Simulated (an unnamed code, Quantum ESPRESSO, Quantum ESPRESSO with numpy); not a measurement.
# Quantum ESPRESSO and the unnamed code on the carriers of SnCl2 (invented, CdI2 type), part 3 of 4

Wanted: the same band-edge quantities of SnCl2 (invented, CdI2 type) from two programs at one cell.

Quantum ESPRESSO 7.5 and the unnamed code; DFT PBEsol, scalar-relativistic, plane waves, PseudoDojo norm-conserving pseudopotentials.

So far. Step 4 (Effective masses, Quantum ESPRESSO): The refined gap is 2.057 eV, within a few meV of the value on the ground-state mesh. Step 5 (Transport from the interpolated bands, Quantum ESPRESSO): The thermal density-of-states mass of electrons, 0.68 mₑ, agrees with 0.65 mₑ from the curvature and the valley count.

## 6. Deformation potentials, Quantum ESPRESSO

Levels of different cells share no zero. Differences between bands need none; single edges are taken against the potential at the nuclei and a deep semicore band.

Numbers from this step:

```
modulus for uniform scaling (Voigt)     : 10.6 GPa
conduction volume potential             : -0.895 eV, from the deepest semicore band
valence volume potential                : -0.371 eV, from the deepest semicore band
longitudinal constants                  : 30, 30, 4.6 GPa, along x, y and z of the run's Cartesian frame, ions relaxed
effective acoustic potentials           : 1.24, 0.8 eV, electrons and holes, as the scattering model takes them: the volume part, with a shear part where a uniaxial potential or b and d were obtained; below cubic symmetry the r.m.s. over the strain directions that were run, each counted once
bulk modulus                            : 4.4 GPa
volume deformation potential of the gap : -0.524 eV, dE_gap/dlnV
pressure coefficient of the gap         : -313.7 meV/GPa
```

Central differences at +-0.01; hydro per unit volume strain; mean over a degenerate set; potential at the nuclei: smooth potential under a Gaussian of 0.2 Å, mean over atoms; neither reference gives absolute potentials. Deformation, by row:

| strain | band | point | kx (Å⁻¹) | ky (Å⁻¹) | kz (Å⁻¹) | dE/d(strain), from the electrostatic potential at the nuclei (eV) | the same from the deepest semicore band (eV) | lowest branch less the mean (eV) | highest branch less the mean (eV) |
| --- | --- | --- | --- | --- | --- | --- | --- | --- | --- |
| hydro | conduction | A | 0 | 0 | -0.51 | -1.75 | -0.895 | - | - |
| hydro | valence | H | -1.004 | 0 | -0.51 | -1.226 | -0.371 | - | - |
| xx | conduction | A | 0 | 0 | -0.51 | -2.814 | -1.669 | - | - |
| xx | valence | H | -1.004 | 0 | -0.51 | -1.085 | 0.061 | - | - |
| zz | conduction | A | 0 | 0 | -0.51 | 0.362 | 0.527 | - | - |
| zz | valence | H | -1.004 | 0 | -0.51 | -1.292 | -1.127 | - | - |

One per cent more volume, by uniform scaling, moves the gap of 2.06 eV by -5 meV.

## 7. Zone-centre phonons and dielectric response, Quantum ESPRESSO

The response to fields and displacements at Γ gives ε∞, the Born charges and the optical modes.

This step: DFT PBEsol, scalar-relativistic, plane waves, PseudoDojo norm-conserving pseudopotentials (Quantum ESPRESSO 7.5).

ph.in

```
phonons
&INPUTPH
  prefix = 'x'
  outdir = './tmp'
  fildyn = 'g.dyn'
  tr2_ph = 1.0d-16
  epsil  = .true.
/
0.000000000 0.000000000 0.000000000
```

scf.in

```
&CONTROL
  calculation = 'scf'
  prefix      = 'x'
  outdir      = './tmp'
  pseudo_dir  = './pseudo'
  tprnfor     = .true.
  tstress     = .true.
/
&SYSTEM
  ibrav       = 0
  nat         = 3
  ntyp        = 2
  ecutwfc     = 72.0
  occupations = 'fixed'
  nbnd        = 16
/
&ELECTRONS
  conv_thr         = 1.0d-12
  mixing_beta      = 0.7
  electron_maxstep = 100
/
ATOMIC_SPECIES
 Sn    118.7100  Sn.upf
 Cl     35.4500  Cl.upf
CELL_PARAMETERS angstrom
     4.172219338    0.000000000    0.000000000
    -2.086109669    3.613247937    0.000000000
     0.000000000    0.000000000    6.154835671
ATOMIC_POSITIONS crystal
 Sn     0.000000000   0.000000000   0.000000000
 Cl     0.333333333   0.666666667   0.245256746
 Cl     0.666666667   0.333333333   0.754743254
K_POINTS automatic
 9 9 4 0 0 0
```

On the command line:

```
> OMP_NUM_THREADS=1 mpirun -n 4 ph.x -nk 4 -in ph.in > ph.out
```

The program printed:

```text
[banner, memory and clock lines left out]
Program PHONON v.7.5

     ./tmp/x.save/

     IMPORTANT: XC functional enforced from input :
     Exchange-correlation= PBESOL
                           (   1   4  10   8   0   0   0)
     Any further DFT definition will be discarded
     Please, verify this is what you really want

     G-vector sticks info

     Reading collected, re-writing distributed wavefunctions in ./tmp/

     Number and degeneracy of irreps per q-point
       N         xq(1)         xq(2)         xq(3)   N irreps
       1   0.000000000   0.000000000   0.000000000       6
        1   2   1   1   2   2

     Calculation of q =    0.0000000   0.0000000   0.0000000

     phonons

     bravais-lattice index     =            0
     lattice parameter (alat)  =       7.8844  a.u.
     unit-cell volume          =     626.1494 (a.u.)^3
     number of atoms/cell      =            3
     number of atomic types    =            2
     kinetic-energy cut-off    =      72.0000  Ry
     charge density cut-off    =     288.0000  Ry
     convergence threshold     =      1.0E-16
     beta                      =       0.7000
     number of iterations used =            4
     Exchange-correlation= PBESOL
                           (   1   4  10   8   0   0   0)

     celldm(1)=    7.88435  celldm(2)=    0.00000  celldm(3)=    0.00000
     celldm(4)=    0.00000  celldm(5)=    0.00000  celldm(6)=    0.00000

     crystal axes: (cart. coord. in units of alat)
               a(1) = (  1.0000  0.0000  0.0000 )
               a(2) = ( -0.5000  0.8660  0.0000 )
               a(3) = (  0.0000  0.0000  1.4752 )

     reciprocal axes: (cart. coord. in units 2 pi/alat)
               b(1) = (  1.0000  0.5774 -0.0000 )
               b(2) = (  0.0000  1.1547  0.0000 )
               b(3) = (  0.0000 -0.0000  0.6779 )

     Atoms inside the unit cell:

     Cartesian axes

     site n.  atom      mass           positions (alat units)
        1  Sn    118.7100   tau(    1) = (    0.00000    0.00000    0.00000  )
        2  Cl     35.4500   tau(    2) = (   -0.00000    0.57735    0.36180  )
        3  Cl     35.4500   tau(    3) = (    0.50000    0.28868    1.11339  )

     Computing dynamical matrix for
                    q = (   0.0000000   0.0000000   0.0000000 )

     13 Sym.Ops. (with q -> -q+G )

     G cutoff =  453.4869  (  51639 G-vectors)     FFT grid: ( 45, 45, 64)
     number of k points=    43
                       cart. coord. in units 2pi/alat
        k(    1) = (   0.0000000   0.0000000   0.0000000), wk =   0.0061728
        k(    2) = (   0.0000000   0.0000000   0.1694692), wk =   0.0123457
        k(    3) = (   0.0000000   0.0000000  -0.3389383), wk =   0.0061728
        k(    4) = (   0.0000000   0.1283001   0.0000000), wk =   0.0370370
        k(    5) = (   0.0000000   0.1283001   0.1694692), wk =   0.0370370
        k(    6) = (   0.0000000   0.1283001  -0.3389383), wk =   0.0370370
        k(    7) = (   0.0000000   0.2566001   0.0000000), wk =   0.0370370
        k(    8) = (   0.0000000   0.2566001   0.1694692), wk =   0.0370370
        k(    9) = (   0.0000000   0.2566001  -0.3389383), wk =   0.0370370
        k(   10) = (   0.0000000   0.3849002   0.0000000), wk =   0.0370370
        k(   11) = (   0.0000000   0.3849002   0.1694692), wk =   0.0370370
        k(   12) = (   0.0000000   0.3849002  -0.3389383), wk =   0.0370370
        k(   13) = (   0.0000000   0.5132002   0.0000000), wk =   0.0370370
        k(   14) = (   0.0000000   0.5132002   0.1694692), wk =   0.0370370
        k(   15) = (   0.0000000   0.5132002  -0.3389383), wk =   0.0370370
        k(   16) = (   0.1111111   0.1924501   0.0000000), wk =   0.0370370
[...]
k(   36) = (   0.3333333   0.5773503  -0.3389383), wk =   0.0123457
        k(   37) = (   0.0000000   0.1283001  -0.1694692), wk =   0.0370370
        k(   38) = (   0.0000000   0.2566001  -0.1694692), wk =   0.0370370
        k(   39) = (   0.0000000   0.3849002  -0.1694692), wk =   0.0370370
        k(   40) = (   0.0000000   0.5132002  -0.1694692), wk =   0.0370370
        k(   41) = (  -0.1111111   0.3207501  -0.1694692), wk =   0.0740741
        k(   42) = (  -0.1111111   0.4490502  -0.1694692), wk =   0.0740741
        k(   43) = (  -0.2222222   0.5132002  -0.1694692), wk =   0.0740741

     PseudoPot. # 1 for Sn read from file:
     ./pseudo/Sn.upf
     Pseudo is Norm-conserving + core correction, Zval = 14.0
     Using radial grid of 1628 points,  6 beta functions with:
                l(1) =   0
                l(2) =   0
                l(3) =   1
                l(4) =   1
                l(5) =   2
                l(6) =   2

     PseudoPot. # 2 for Cl read from file:
     ./pseudo/Cl.upf
     Pseudo is Norm-conserving + core correction, Zval =  7.0
     Using radial grid of 1028 points,  6 beta functions with:
                l(1) =   0
                l(2) =   0
                l(3) =   1
                l(4) =   1
                l(5) =   2
                l(6) =   2

     Mode symmetry, D_3d (-3m)  point group:

     Electric field:
     Dielectric constant
     Born effective charges as d Force / d E

     Atomic displacements:
     There are    6 irreducible representations

     Representation     1      1 modes -  To be done

     Representation     2      2 modes -  To be done

     Representation     3      1 modes -  To be done

     Representation     4      1 modes -  To be done

     Representation     5      2 modes -  To be done

     Representation     6      2 modes -  To be done

     Alpha used in Ewald sum =   2.7000

     Electric Fields Calculation

      thresh= 1.000E-02 alpha_mix =  0.700 |ddv_scf|^2 =  2.444E-06

      thresh= 1.563E-04 alpha_mix =  0.700 |ddv_scf|^2 =  6.269E-06

      thresh= 2.504E-04 alpha_mix =  0.700 |ddv_scf|^2 =  1.857E-08

      thresh= 1.363E-05 alpha_mix =  0.700 |ddv_scf|^2 =  1.291E-09

      thresh= 3.593E-06 alpha_mix =  0.700 |ddv_scf|^2 =  2.534E-10

      thresh= 1.592E-06 alpha_mix =  0.700 |ddv_scf|^2 =  1.901E-11

      thresh= 4.360E-07 alpha_mix =  0.700 |ddv_scf|^2 =  1.262E-13

      thresh= 3.553E-08 alpha_mix =  0.700 |ddv_scf|^2 =  6.455E-15

      thresh= 8.034E-09 alpha_mix =  0.700 |ddv_scf|^2 =  9.215E-16

      thresh= 3.036E-09 alpha_mix =  0.700 |ddv_scf|^2 =  3.186E-17

     End of electric fields calculation

          Dielectric constant in cartesian axis

          (       4.760740813      -0.000000000       0.000000000 )
          (      -0.000000000       4.760740813       0.000000000 )
          (      -0.000000000      -0.000000000       3.087560938 )

          Effective charges (d Force / dE) in cartesian axis without acoustic sum rule applied (asr)

           atom    1  Sn    Mean Z*:        3.27686
      Ex  (        4.15933        0.00000       -0.00000 )
      Ey  (        0.00000        4.15933       -0.00000 )
      Ez  (        0.00000        0.00000        1.51192 )
           atom    2  Cl    Mean Z*:       -1.63817
      Ex  (       -2.07931       -0.00000        0.00000 )
      Ey  (       -0.00000       -2.07931        0.00000 )
      Ez  (        0.00000        0.00000       -0.75588 )
           atom    3  Cl    Mean Z*:       -1.63817
      Ex  (       -2.07931        0.00000       -0.00000 )
      Ey  (        0.00000       -2.07931       -0.00000 )
      Ez  (        0.00000        0.00000       -0.75588 )

          Effective charges Sum: Mean:        0.00053
              0.00071        0.00000        0.00000
             -0.00000        0.00071        0.00000
             -0.00000       -0.00000        0.00017

          Effective charges (d Force / dE) in cartesian axis with asr applied:
           atom    1  Sn    Mean Z*:        3.27668
      E*x (        4.15909        0.00000       -0.00000 )
      E*y (        0.00000        4.15909       -0.00000 )
      E*z (        0.00000       -0.00000        1.51187 )
           atom    2  Cl    Mean Z*:       -1.63834
      E*x (       -2.07955       -0.00000        0.00000 )
      E*y (       -0.00000       -2.07955        0.00000 )
      E*z (        0.00000        0.00000       -0.75593 )
           atom    3  Cl    Mean Z*:       -1.63834
      E*x (       -2.07955        0.00000        0.00000 )
      E*y (        0.00000       -2.07955        0.00000 )
      E*z (        0.00000       -0.00000       -0.75593 )

     Representation #   1 mode #   1

     Self-consistent Calculation

      thresh= 1.000E-02 alpha_mix =  0.700 |ddv_scf|^2 =  1.021E-05

      thresh= 3.195E-04 alpha_mix =  0.700 |ddv_scf|^2 =  1.050E-05

      thresh= 3.240E-04 alpha_mix =  0.700 |ddv_scf|^2 =  3.268E-08

      thresh= 1.808E-05 alpha_mix =  0.700 |ddv_scf|^2 =  4.881E-10

      thresh= 2.209E-06 alpha_mix =  0.700 |ddv_scf|^2 =  5.193E-11

      thresh= 7.206E-07 alpha_mix =  0.700 |ddv_scf|^2 =  1.206E-13

[...]
End of self-consistent calculation

     Convergence has been achieved

     Representation #   2 modes #   2   3

     Self-consistent Calculation

[...]
End of self-consistent calculation

     Convergence has been achieved

     Representation #   3 mode #   4

     Self-consistent Calculation

[...]
End of self-consistent calculation

     Convergence has been achieved

     Representation #   4 mode #   5

     Self-consistent Calculation

[...]
End of self-consistent calculation

     Convergence has been achieved

     Representation #   5 modes #   6   7

     Self-consistent Calculation

[...]
End of self-consistent calculation

     Convergence has been achieved

     Representation #   6 modes #   8   9

     Self-consistent Calculation

      thresh= 1.000E-02 alpha_mix =  0.700 |ddv_scf|^2 =  2.488E-06

      thresh= 1.577E-04 alpha_mix =  0.700 |ddv_scf|^2 =  1.419E-06

      thresh= 1.191E-04 alpha_mix =  0.700 |ddv_scf|^2 =  8.048E-10

      thresh= 2.837E-06 alpha_mix =  0.700 |ddv_scf|^2 =  9.648E-11

      thresh= 9.823E-07 alpha_mix =  0.700 |ddv_scf|^2 =  6.753E-12

      thresh= 2.599E-07 alpha_mix =  0.700 |ddv_scf|^2 =  2.403E-14

      thresh= 1.550E-08 alpha_mix =  0.700 |ddv_scf|^2 =  1.883E-15

      thresh= 4.339E-09 alpha_mix =  0.700 |ddv_scf|^2 =  1.580E-17

     End of self-consistent calculation

     Convergence has been achieved

     Number of q in the star =    1
     List of q in the star:
          1   0.000000000   0.000000000   0.000000000

          Dielectric constant in cartesian axis

          (       4.760740813      -0.000000000       0.000000000 )
          (      -0.000000000       4.760740813       0.000000000 )
          (      -0.000000000      -0.000000000       3.087560938 )

          Effective charges (d Force / dE) in cartesian axis without acoustic sum rule applied (asr)

           atom    1  Sn    Mean Z*:        3.27686
      Ex  (        4.15933        0.00000       -0.00000 )
      Ey  (        0.00000        4.15933       -0.00000 )
      Ez  (        0.00000        0.00000        1.51192 )
           atom    2  Cl    Mean Z*:       -1.63817
      Ex  (       -2.07931       -0.00000        0.00000 )
      Ey  (       -0.00000       -2.07931        0.00000 )
      Ez  (        0.00000        0.00000       -0.75588 )
           atom    3  Cl    Mean Z*:       -1.63817
      Ex  (       -2.07931        0.00000       -0.00000 )
      Ey  (        0.00000       -2.07931       -0.00000 )
      Ez  (        0.00000        0.00000       -0.75588 )

          Effective charges Sum: Mean:        0.00053
              0.00071        0.00000        0.00000
             -0.00000        0.00071        0.00000
             -0.00000       -0.00000        0.00017

          Effective charges (d Force / dE) in cartesian axis with asr applied:
           atom    1  Sn    Mean Z*:        3.27668
      E*x (        4.15909        0.00000       -0.00000 )
      E*y (        0.00000        4.15909       -0.00000 )
      E*z (        0.00000       -0.00000        1.51187 )
           atom    2  Cl    Mean Z*:       -1.63834
      E*x (       -2.07955       -0.00000        0.00000 )
      E*y (       -0.00000       -2.07955        0.00000 )
      E*z (        0.00000        0.00000       -0.75593 )
           atom    3  Cl    Mean Z*:       -1.63834
      E*x (       -2.07955        0.00000        0.00000 )
      E*y (        0.00000       -2.07955        0.00000 )
      E*z (        0.00000       -0.00000       -0.75593 )

     Diagonalizing the dynamical matrix

     q = (    0.000000000   0.000000000   0.000000000 )

 **************************************************************************
     freq (    1) =      -0.235448 [THz] =      -7.853690 [cm-1]
     freq (    2) =      -0.201880 [THz] =      -6.733981 [cm-1]
     freq (    3) =      -0.201880 [THz] =      -6.733981 [cm-1]
     freq (    4) =       2.003282 [THz] =      66.822311 [cm-1]
     freq (    5) =       2.003282 [THz] =      66.822311 [cm-1]
     freq (    6) =       4.440140 [THz] =     148.107143 [cm-1]
     freq (    7) =       4.440140 [THz] =     148.107143 [cm-1]
     freq (    8) =       5.285237 [THz] =     176.296544 [cm-1]
     freq (    9) =       5.594902 [THz] =     186.625830 [cm-1]
 **************************************************************************

     Mode symmetry, D_3d (-3m)  point group:

     freq (   1-   1) =         -7.9  [cm-1]   --> A_2u L_2'       I
     freq (   2-   3) =         -6.7  [cm-1]   --> E_u  L_3'       I
     freq (   4-   5) =         66.8  [cm-1]   --> E_u  L_3'       I
     freq (   6-   7) =        148.1  [cm-1]   --> E_g  L_3        R
     freq (   8-   8) =        176.3  [cm-1]   --> A_1g L_1        R
     freq (   9-   9) =        186.6  [cm-1]   --> A_2u L_2'       I
```

ε∞:

```
4.76 0.00 0.00
0.00 4.76 0.00
0.00 0.00 3.09
```

Born charge (rows field, columns displacement), before the sum rule (e), principal values of the symmetric part by kind of site:

| atom | atoms with these values | low | middle | high | mean |
| --- | --- | --- | --- | --- | --- |
| Sn1 | 1 | 1.51 | 4.16 | 4.16 | 3.28 |
| Cl2 | 2 | -2.08 | -2.08 | -0.76 | -1.64 |

In full for Sn1:

```
4.16 0.00 0.00
0.00 4.16 0.00
0.00 0.00 1.51
```

Normalised displacements of the dynamical-matrix file; no sum rule. The modes at Γ (shares of kinetic energy by element, %) (negative means imaginary):

| mode | frequency (cm⁻¹) | symmetry | Sn % | Cl % |
| --- | --- | --- | --- | --- |
| 1 | -7.9 | A_2u L_2' I | 63 | 37 |
| 2 | -6.7 | E_u L_3' I | 64 | 36 |
| 3 | -6.7 | E_u L_3' I | 64 | 36 |
| 4 | 66.8 | E_u L_3' I | 36 | 64 |
| 5 | 66.8 | E_u L_3' I | 36 | 64 |
| 6 | 148.1 | E_g L_3 R | 0 | 100 |
| 7 | 148.1 | E_g L_3 R | 0 | 100 |
| 8 | 176.3 | A_1g L_1 R | 0 | 100 |
| 9 | 186.6 | A_2u L_2' I | 37 | 63 |

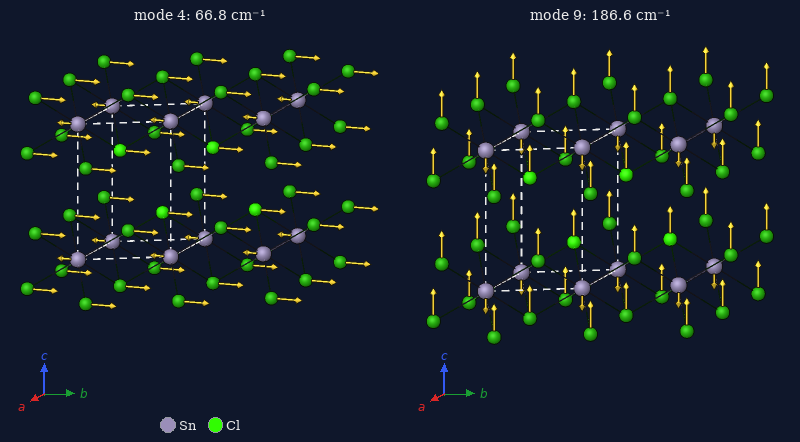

Displacement patterns of modes 4 and 9 at Γ; arrows are exaggerated. 1×2×1 cells are drawn. Some periodic images of atoms are drawn too.

## 8. Modes, infrared intensities and the static constant, Quantum ESPRESSO

The dynamical matrix is diagonalised with the sum rule, and the modes' dipoles give the ionic part of the static constant.

dynmat.in

```
&INPUT
  fildyn = 'g.dyn'
  asr    = 'simple'
  fileig = 'dynmat.eig'
  lperm  = .true.
/
```

On the command line:

```
> dynmat.x -in dynmat.in > dynmat.out
```

The program printed:

```text
[banner, memory and clock lines left out]
Program DYNMAT v.7.5

     Reading Dynamical Matrix from file g.dyn
     ...Force constants read
     ...epsilon and Z* read
     A direction for q was not specified:TO-LO splitting will be absent

     Polarizability (A^3 units)
     multiply by 0.483636 for Clausius-Mossotti correction
        27.768019   -0.000000   -0.000000
        -0.000000   27.768019   -0.000000
         0.000000    0.000000   15.413833

     IR activities are in (D/A)^2/amu units

# mode   [cm-1]    [THz]      IR
    1     -0.00   -0.0000    0.0000
    2     -0.00   -0.0000    0.0000
    3      0.00    0.0000    0.0000
    4     66.95    2.0071    8.9907
    5     66.95    2.0071    8.9907
    6    148.03    4.4379    0.0000
    7    148.03    4.4379    0.0000
    8    176.37    5.2875    0.0000
    9    186.75    5.5987    1.1880

Electronic dielectric permittivity tensor (relative, adimensional)
         4.760741   -0.000000   -0.000000
        -0.000000    4.760741   -0.000000
         0.000000    0.000000    3.087561

 ... with zone-center polar mode contributions
        50.867956   -0.000000   -0.000000
        -0.000000   50.867956   -0.000000
        -0.000000   -0.000000    3.870562

00    -0.000000   0.000000   )
 ( -0.000000   0.000000    -0.000000   0.000000    -0.707107   0.000000   )
 (  0.000000   0.000000     0.000000   0.000000     0.707107   0.000000   )
     freq (    9) =       5.598704 [THz] =     186.752658 [cm-1]
 (  0.000000   0.000000     0.000000   0.000000    -0.389050   0.000000   )
 (  0.000000   0.000000     0.000000   0.000000     0.651398   0.000000   )
 ( -0.000000   0.000000    -0.000000   0.000000     0.651398   0.000000   )
 **************************************************************************
```

Unit eigenvectors of the mass-weighted matrix after the sum rule; no LO-TO term. Modes at Γ, with each element's share of the kinetic energy:

| mode | frequency (cm⁻¹) | symmetry | Sn % | Cl % |
| --- | --- | --- | --- | --- |
| 1 | 0.0 | A_2u L_2' I | 63 | 37 |
| 2 | 0.0 | E_u L_3' I | 63 | 37 |
| 3 | 0.0 | E_u L_3' I | 63 | 37 |
| 4 | 67.0 | E_u L_3' I | 37 | 63 |
| 5 | 67.0 | E_u L_3' I | 37 | 63 |
| 6 | 148.0 | E_g L_3 R | 0 | 100 |
| 7 | 148.0 | E_g L_3 R | 0 | 100 |
| 8 | 176.4 | A_1g L_1 R | 0 | 100 |
| 9 | 186.8 | A_2u L_2' I | 37 | 63 |

Each mode apart, no LO-TO term. Infrared lines, with heights relative to the strongest:

| position (cm⁻¹) | lines merged | label | IR intensity, relative |
| --- | --- | --- | --- |
| 67 | 2 | E_u L_3' I | 100 |
| 148 | 2 | E_g L_3 R | 0.0 |
| 176 | 1 | A_1g L_1 R | 0.0 |
| 187 | 1 | A_2u L_2' I | 6.6 |

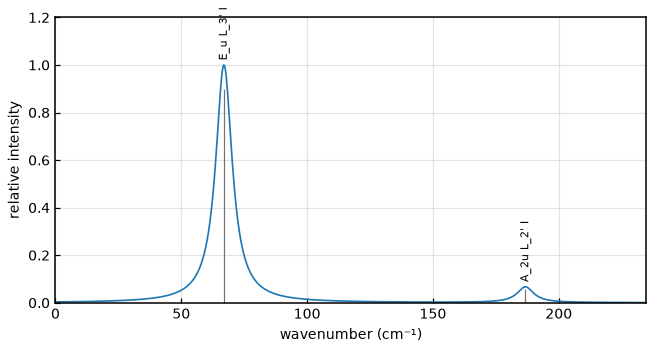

The infrared spectrum, broadened with Lorentzians of width 8 cm⁻¹; bars mark the lines.

ε₀ (ions relaxed, fixed cell):

```
50.87  0.00  0.00
 0.00 50.87  0.00
 0.00  0.00  3.87
```

(Part 3 of 4 ends here.)

[Launcher and loader lines and one remark on files are left out of these logs.]

[Logs are printed without paths, hosts, clocks, repeated set-up lines and the standing remarks that a program may print on its own settings, such as how far it seeks lower states.]

[Hosts, paths, dates, database ids (printed as entryN), source tags and the programs' standing remarks are cut or masked in the printed files.]
